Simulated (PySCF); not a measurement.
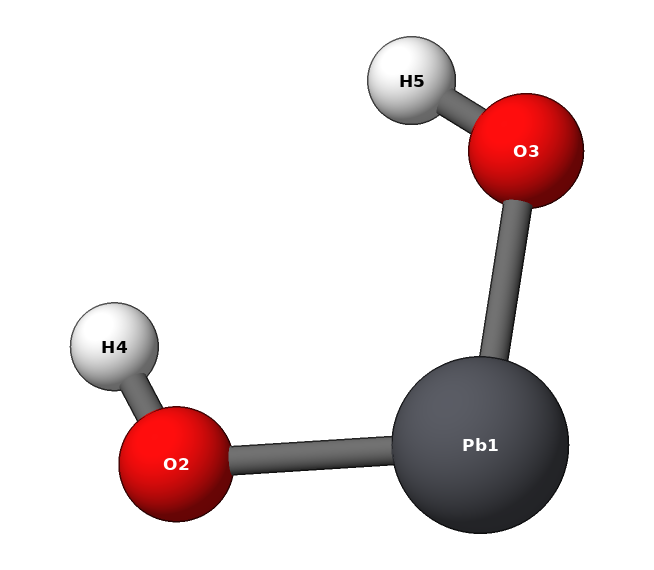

The questions are on atomic polar tensor charges. The computed structure is the end point of a PBE0/def2-TZVP with core potentials optimisation. Properties computed with RKS-based PBE0, Pb def2-TZVP with ECP60, O def2-TZVP, H def2-TZVP; scalar-relativistic core potentials; density fitting (PySCF 2.14.0).

List the atomic polar tensor charges.

```tsv
atom	value (e)
Pb1	1.26
O2	−0.84
O3	−0.84
H4	0.21
H5	0.21
```

Time and hardware: the PySCF run behind this (5 atoms in its input) needed 30 s on 4 threads (processor not recorded).
